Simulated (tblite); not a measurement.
**Run report: C5H10ClNSi, geometry relaxation (part 1 of 4)**

- system: C5H10ClNSi
- method: GFN2-xTB geometry optimisation, gas phase (tblite 0.8.0)

It belongs to a series of runs on one base structure; here: H on Si replaced by C2H5.

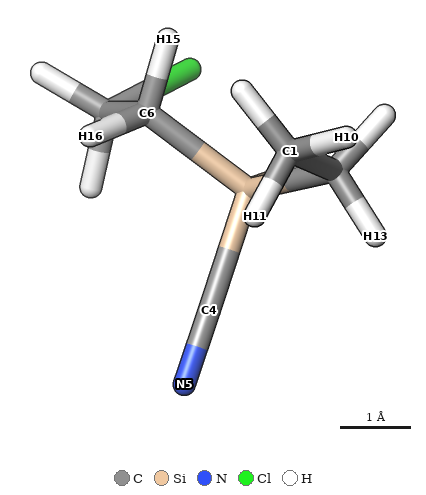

**Figure 1.** The input geometry (stick view, seen at a tilt; atoms are numbered from 1 in the order of the input). Bond lengths as drawn: C–C 1.50 to 1.54 Å, C–Cl 1.78 Å, C–H 1.11 to 1.13 Å, C–N 1.13 Å, C–Si 1.83 to 1.86 Å and H–Si 1.48 Å.

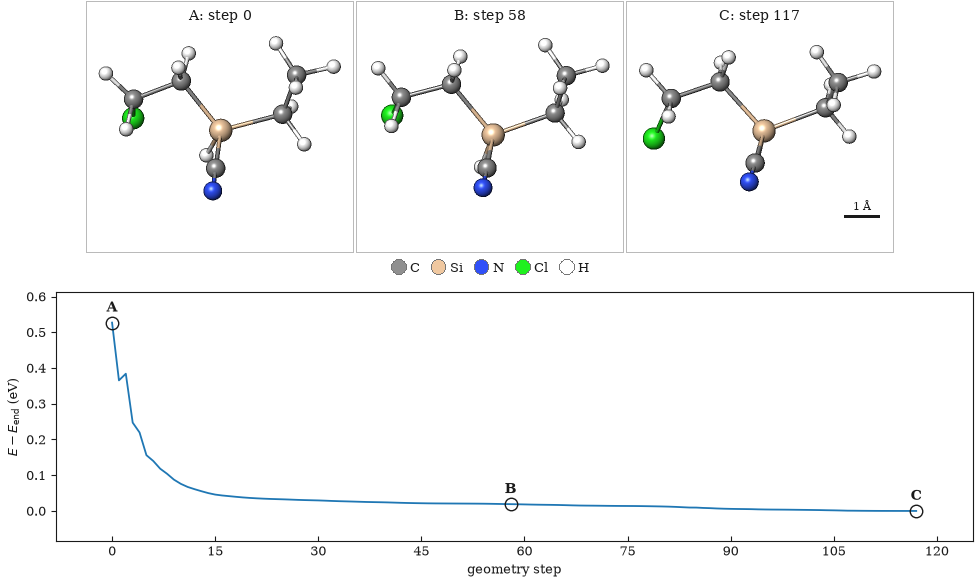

**Figure 2.** Frames of the relaxation (ball-and-stick view, seen at a tilt) above the curves, on which the letters mark them (steps are counted from 0).

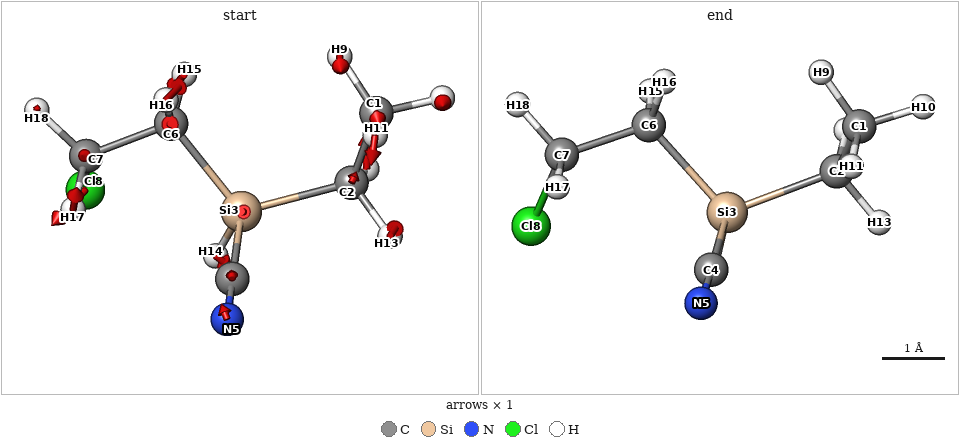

**Figure 3.** Before (left) and after (right) the relaxation, at one scale (ball-and-stick view, seen at a tilt). The red arrows give the displacements, at true length. The energy falls by 0.527 eV in 117 geometry steps. Largest force component: 1.7 eV/Å at the start, 0.008 eV/Å at the end. The atom that moves furthest after the best rigid fit is Cl8 (1.04 Å). By element the largest moves are Cl 1.04 Å, H 0.82 Å, C 0.45 Å, Si 0.30 Å, N 0.29 Å. Among the contacts that change: Si3–C6 1.846 → 1.913 Å, C2–Si3 1.863 → 1.906 Å, Si3–C4 1.832 → 1.874 Å, C7–H17 1.129 → 1.090 Å. Among the angles that change: Si3–C6–C7 105.0° → 113.1°, H15–C6–H16 113.1° → 106.8°, C6–Si3–H14 107.6° → 113.5°. (Atoms are counted from 1 in the order of the input.)

The input that produced these results follows, with the program's output.

Input
```
{"job": {"kind": "relax", "xc": "GFN2-xTB", "basis": "xTB"}, "charge": 0, "multiplicity": 1}
C     -2.321400    -0.430200     0.477800
C     -1.624300    -0.235500    -0.838400
Si     0.137500     0.340400    -0.653600
C      0.110800     2.153700    -0.392300
N      0.080400     3.271700    -0.208000
C      1.054200    -0.445300     0.743100
C      2.542800    -0.277100     0.387700
Cl     2.949500    -1.073300    -1.147200
H     -1.811000    -1.141300     1.154600
H     -3.349400    -0.828400     0.267400
H     -2.470300     0.567700     0.949400
H     -1.680400    -1.153000    -1.457900
H     -2.200400     0.554000    -1.378000
H      0.864100     0.022600    -1.898400
H      0.906100    -1.549200     0.746600
H      0.886300     0.022200     1.741400
H      2.707600     0.835900     0.292900
H      3.209100    -0.628700     1.201000
```

The first line tells a small driver script what to run in tblite; the rest is the geometry in Å.

Command:
```bash
OMP_NUM_THREADS=1 python <driver script> task.json out
```

Log
```
step      E/eV     max force
  0    -678.24013    1.898
  1    -678.40172    3.447
  2    -678.38308    4.463
  3    -678.51994    0.555
  4    -678.54757    0.468
  5    -678.61109    0.499
  6    -678.62740    0.403
  7    -678.64886    0.301
  8    -678.66309    0.346
  9    -678.67948    0.309
 10    -678.69125    0.254
 11    -678.69996    0.258
 12    -678.70619    0.197
 13    -678.71188    0.218
 14    -678.71719    0.230
 15    -678.72129    0.147
 16    -678.72379    0.114
 17    -678.72564    0.130
 18    -678.72751    0.109
 19    -678.72922    0.085
 20    -678.73062    0.079
 21    -678.73175    0.089
 22    -678.73271    0.091
 23    -678.73348    0.060
 24    -678.73408    0.064
 25    -678.73465    0.058
 26    -678.73536    0.085
 27    -678.73611    0.072
 28    -678.73671    0.056
 29    -678.73717    0.055
 30    -678.73766    0.070
 31    -678.73834    0.089
 32    -678.73913    0.076
 33    -678.73978    0.052
 34    -678.74028    0.048
 35    -678.74081    0.070
 36    -678.74141    0.078
 37    -678.74197    0.054
 38    -678.74238    0.048
 39    -678.74273    0.046
 40    -678.74316    0.057
 41    -678.74374    0.069
 42    -678.74434    0.055
 43    -678.74482    0.049
 44    -678.74521    0.051
 45    -678.74554    0.050
 46    -678.74583    0.044
 47    -678.74602    0.030
 48    -678.74614    0.035
 49    -678.74625    0.028
 50    -678.74636    0.034
 51    -678.74646    0.030
 52    -678.74656    0.026
 53    -678.74667    0.032
 54    -678.74684    0.046
 55    -678.74710    0.055
 56    -678.74744    0.047
 57    -678.74778    0.050
 58    -678.74810    0.056
 59    -678.74842    0.054
 60    -678.74884    0.057
 61    -678.74928    0.044
 62    -678.74962    0.044
 63    -678.74988    0.041
 64    -678.75012    0.040
 65    -678.75046    0.048
 66    -678.75095    0.053
 67    -678.75150    0.052
 68    -678.75193    0.039
 69    -678.75215    0.032
 70    -678.75231    0.029
 71    -678.75252    0.036
 72    -678.75278    0.043
 73    -678.75297    0.040
 74    -678.75312    0.024
 75    -678.75322    0.024
 76    -678.75333    0.030
 77    -678.75355    0.046
 78    -678.75385    0.047
 79    -678.75419    0.043
 80    -678.75456    0.055
 81    -678.75505    0.056
 82    -678.75575    0.085
 83    -678.75667    0.091
 84    -678.75756    0.065
 85    -678.75768    0.120
 86    -678.75866    0.088
 87    -678.75928    0.052
 88    -678.76019    0.053
 89    -678.76084    0.049
 90    -678.76129    0.049
 91    -678.76160    0.052
 92    -678.76184    0.041
 93    -678.76212    0.031
 94    -678.76265    0.047
 95    -678.76299    0.052
 96    -678.76323    0.034
 97    -678.76336    0.030
 98    -678.76351    0.047
 99    -678.76373    0.057
100    -678.76397    0.055
101    -678.76418    0.052
102    -678.76443    0.051
103    -678.76470    0.042
104    -678.76511    0.075
105    -678.76541    0.170
106    -678.76583    0.064
107    -678.76633    0.088
108    -678.76645    0.070
109    -678.76665    0.024
110    -678.76679    0.032
111    -678.76692    0.023
112    -678.76699    0.018
113    -678.76703    0.014
114    -678.76707    0.011
115    -678.76709    0.012
116    -678.76711    0.010
117    -678.76712    0.009
```

Trajectory as extended XYZ (Å, eV, eV/Å), 45 of the 118 frames kept, from step=0 to step=117
```
18
Properties=species:S:1:pos:R:3:forces:R:3 step=0 energy=-678.24013
C    -2.3214   -0.4302    0.4778   -1.4110  -0.0990   0.5560
C    -1.6243   -0.2355   -0.8384   -0.8260   0.1120  -0.9560
Si    0.1375    0.3404   -0.6536   -0.1380  -0.4230  -1.4650
C     0.1108    2.1537   -0.3923    0.0970  -0.7060  -0.0460
N     0.0804    3.2717   -0.2080   -0.0440   1.6680   0.2490
C     1.0542   -0.4453    0.7431    1.3790  -1.0700   0.7460
C     2.5428   -0.2771    0.3877   -0.0040   1.4090   0.8820
Cl    2.9495   -1.0733   -1.1472    0.3860  -0.0570   0.5320
H    -1.8110   -1.1413    1.1546   -0.2550   0.5680  -0.3430
H    -3.3494   -0.8284    0.2674    0.7670   0.2200   0.3980
H    -2.4703    0.5677    0.9494    0.2640  -0.8510   0.0150
H    -1.6804   -1.1530   -1.4579    0.0330   0.4590   0.3470
H    -2.2004    0.5540   -1.3780    0.4090  -0.6260   0.0930
H     0.8641    0.0226   -1.8984   -0.3640   0.3960   0.0000
H     0.9061   -1.5492    0.7466   -0.3190   0.7450   0.4550
H     0.8863    0.0222    1.7414    0.0450  -0.6200  -0.6680
H     2.7076    0.8359    0.2929    0.2420  -1.0090  -0.1930
H     3.2091   -0.6287    1.2010   -0.2600  -0.1160  -0.6020
18
Properties=species:S:1:pos:R:3:forces:R:3 step=3 energy=-678.51994
C    -2.3525   -0.4317    0.4851   -0.0160   0.0010  -0.2030
C    -1.6509   -0.2349   -0.8523   -0.0650  -0.0110   0.1770
Si    0.1332    0.3224   -0.6901   -0.0520   0.0800   0.0960
C     0.1137    2.1654   -0.3880    0.0400   0.1060   0.0420
N     0.0799    3.2959   -0.2046    0.0100   0.0210   0.0100
C     1.0927   -0.4649    0.7517   -0.1190   0.1310  -0.3870
C     2.5448   -0.2464    0.4164    0.1590  -0.0910  -0.0180
Cl    2.9661   -1.0737   -1.1221    0.3230   0.0140   0.4510
H    -1.8210   -1.1204    1.1424   -0.0590   0.1490  -0.0680
H    -3.3375   -0.8264    0.2819   -0.3110  -0.1360   0.2050
H    -2.4623    0.5413    0.9551    0.0240  -0.0960   0.2590
H    -1.6820   -1.1425   -1.4496   -0.1380  -0.0750  -0.0050
H    -2.1933    0.5386   -1.3833   -0.1380  -0.0140  -0.3010
H     0.8538    0.0376   -1.9084   -0.0620   0.2230  -0.4560
H     0.8946   -1.5333    0.7673   -0.0820  -0.0460   0.3520
H     0.8869   -0.0014    1.7205   -0.0420  -0.2570  -0.1080
H     2.7202    0.8148    0.2839    0.2850   0.1560  -0.1240
H     3.2048   -0.6339    1.1824    0.2410  -0.1550   0.0800
18
Properties=species:S:1:pos:R:3:forces:R:3 step=5 energy=-678.61109
C    -2.3678   -0.4315    0.4737   -0.2730   0.0170   0.2110
C    -1.6658   -0.2344   -0.8476   -0.0030   0.1050  -0.3840
Si    0.1272    0.3248   -0.6994    0.0240   0.1650  -0.2930
C     0.1185    2.1751   -0.3832   -0.0090   0.4270   0.0770
N     0.0807    3.3098   -0.2019    0.0400  -0.4930  -0.0640
C     1.0967   -0.4619    0.7238    0.0130  -0.2070   0.1880
C     2.5610   -0.2441    0.4262    0.1100   0.0920   0.0220
Cl    3.0042   -1.0744   -1.0741    0.3170  -0.1910  -0.1210
H    -1.8289   -1.1014    1.1322    0.0840  -0.1800   0.0290
H    -3.3627   -0.8381    0.3063   -0.0650   0.0200   0.1110
H    -2.4583    0.5237    0.9811   -0.1020   0.0680   0.0950
H    -1.6957   -1.1455   -1.4461   -0.0870  -0.0400   0.0610
H    -2.2031    0.5303   -1.4127   -0.0390  -0.1180  -0.0740
H     0.8418    0.0655   -1.9527   -0.2070   0.2350  -0.0660
H     0.8837   -1.5316    0.8057    0.0710   0.0660  -0.0510
H     0.8828   -0.0322    1.7025   -0.0740   0.1100  -0.0220
H     2.7520    0.8211    0.2702    0.1560  -0.1140   0.0820
H     3.2248   -0.6489    1.1842    0.0430   0.0380   0.2000
18
Properties=species:S:1:pos:R:3:forces:R:3 step=8 energy=-678.66309
C    -2.3923   -0.4289    0.4790    0.1700   0.0180  -0.0110
C    -1.6824   -0.2282   -0.8637   -0.0920  -0.0590   0.2000
Si    0.1248    0.3386   -0.7266   -0.0360  -0.1460   0.1160
C     0.1224    2.1833   -0.3794   -0.0060  -0.3370  -0.0790
N     0.0847    3.3119   -0.1988    0.0210   0.2760   0.0780
C     1.1043   -0.4684    0.7126    0.0930   0.1390  -0.0440
C     2.5836   -0.2440    0.4389    0.0150  -0.1800   0.0100
Cl    3.0685   -1.0954   -1.0497    0.1150  -0.0700  -0.0580
H    -1.8296   -1.1044    1.1230   -0.0450  -0.0760  -0.1020
H    -3.3906   -0.8441    0.3364    0.0830   0.1050   0.0120
H    -2.4684    0.5177    1.0102   -0.1140   0.0210  -0.0600
H    -1.7158   -1.1545   -1.4383   -0.0300  -0.0280   0.0450
H    -2.2205    0.5161   -1.4476   -0.1130  -0.0060  -0.0330
H     0.8120    0.1137   -1.9981   -0.0750   0.1490  -0.0570
H     0.8842   -1.5304    0.8259    0.1170  -0.0480  -0.2390
H     0.8708   -0.0395    1.6876   -0.0270   0.2400  -0.0360
H     2.7936    0.8155    0.2698    0.0390  -0.1260   0.1220
H     3.2417   -0.6528    1.2072   -0.1150   0.1280   0.1350
18
Properties=species:S:1:pos:R:3:forces:R:3 step=11 energy=-678.69996
C    -2.3968   -0.4243    0.4869   -0.0040   0.0040  -0.0490
C    -1.7027   -0.2277   -0.8626    0.0320  -0.0270   0.0440
Si    0.1177    0.3337   -0.7361   -0.0670  -0.0440   0.0490
C     0.1223    2.1790   -0.3815   -0.0390   0.0580   0.0130
N     0.0927    3.3096   -0.1919    0.0330  -0.1400   0.0050
C     1.1182   -0.4627    0.7026   -0.0040   0.0190  -0.1590
C     2.6048   -0.2633    0.4461    0.0140   0.0150   0.0010
Cl    3.1326   -1.1222   -1.0401   -0.0780   0.0700   0.2360
H    -1.8329   -1.1219    1.1057   -0.0330   0.0610  -0.0100
H    -3.3989   -0.8328    0.3591    0.0250   0.0280  -0.0680
H    -2.4914    0.5190    1.0231    0.0780  -0.0330  -0.0430
H    -1.7359   -1.1651   -1.4235   -0.0060   0.0000   0.0730
H    -2.2470    0.4999   -1.4718   -0.0100  -0.0580   0.1510
H     0.7758    0.1724   -2.0361   -0.0280   0.0440   0.0230
H     0.9038   -1.5301    0.8033    0.0360   0.0810  -0.0960
H     0.8602   -0.0087    1.6681    0.1120   0.0100  -0.2000
H     2.8304    0.7916    0.2880    0.0180   0.0000  -0.0210
H     3.2384   -0.6400    1.2490   -0.0790  -0.0890   0.0510
18
Properties=species:S:1:pos:R:3:forces:R:3 step=13 energy=-678.71188
C    -2.3966   -0.4227    0.4860   -0.0930  -0.0180   0.0580
C    -1.7071   -0.2306   -0.8569    0.0700  -0.0070  -0.1070
Si    0.1103    0.3274   -0.7348    0.0190   0.1420  -0.1640
C     0.1191    2.1748   -0.3825   -0.0450   0.0510   0.0370
N     0.0976    3.3049   -0.1881    0.0290  -0.1490  -0.0040
C     1.1238   -0.4583    0.6880   -0.0090  -0.0450  -0.0580
C     2.6114   -0.2688    0.4491    0.0040   0.1340   0.0610
Cl    3.1452   -1.1254   -1.0209   -0.0100  -0.0380   0.0580
H    -1.8369   -1.1231    1.0992    0.0260  -0.0030   0.0930
H    -3.3977   -0.8261    0.3598   -0.0790  -0.0260  -0.0820
H    -2.4928    0.5172    1.0223    0.1000   0.0520   0.0160
H    -1.7419   -1.1683   -1.4132    0.0020  -0.0630   0.0260
H    -2.2562    0.4911   -1.4667    0.0030  -0.0070   0.1090
H     0.7629    0.1933   -2.0446   -0.0430   0.0060   0.0680
H     0.9132   -1.5245    0.7863   -0.0180   0.0150  -0.0340
H     0.8657    0.0037    1.6469    0.0660  -0.0170  -0.1000
H     2.8421    0.7834    0.2929    0.0400   0.0860  -0.0260
H     3.2292   -0.6417    1.2656   -0.0630  -0.1110   0.0510
18
Properties=species:S:1:pos:R:3:forces:R:3 step=16 energy=-678.72379
C    -2.4040   -0.4229    0.4895    0.0330  -0.0190   0.0280
C    -1.7101   -0.2364   -0.8561   -0.0290  -0.0460   0.0370
Si    0.1035    0.3333   -0.7503    0.0140  -0.0110  -0.0360
C     0.1112    2.1687   -0.3805   -0.0290  -0.0230   0.0150
N     0.1066    3.2962   -0.1811    0.0110   0.1030   0.0480
C     1.1306   -0.4542    0.6618   -0.0030   0.0370   0.0090
C     2.6221   -0.2642    0.4600   -0.0010   0.0110  -0.0230
Cl    3.1689   -1.1370   -0.9912    0.0570  -0.0650  -0.0630
H    -1.8412   -1.1241    1.1007   -0.0380  -0.0120   0.0880
H    -3.4081   -0.8216    0.3559    0.0030   0.0170  -0.0230
H    -2.4851    0.5192    1.0266    0.0430   0.0140  -0.0090
H    -1.7504   -1.1810   -1.3993    0.0250  -0.0440  -0.0260
H    -2.2699    0.4807   -1.4568   -0.0030   0.0270  -0.0010
H     0.7425    0.2231   -2.0584    0.0490  -0.0370  -0.0930
H     0.9211   -1.5188    0.7658   -0.0320  -0.0160  -0.0370
H     0.8749    0.0152    1.6130   -0.0590   0.0040   0.0520
H     2.8659    0.7843    0.2968    0.0340   0.0530   0.0400
H     3.2126   -0.6543    1.2918   -0.0760   0.0080  -0.0070
```

The GFN2-xTB geometry optimisation behind this (18 atoms in its input) took 1.7 s of wall time on one thread of Arm Neoverse N1, with a peak memory of 0.18 GiB. The host was shared with other jobs.
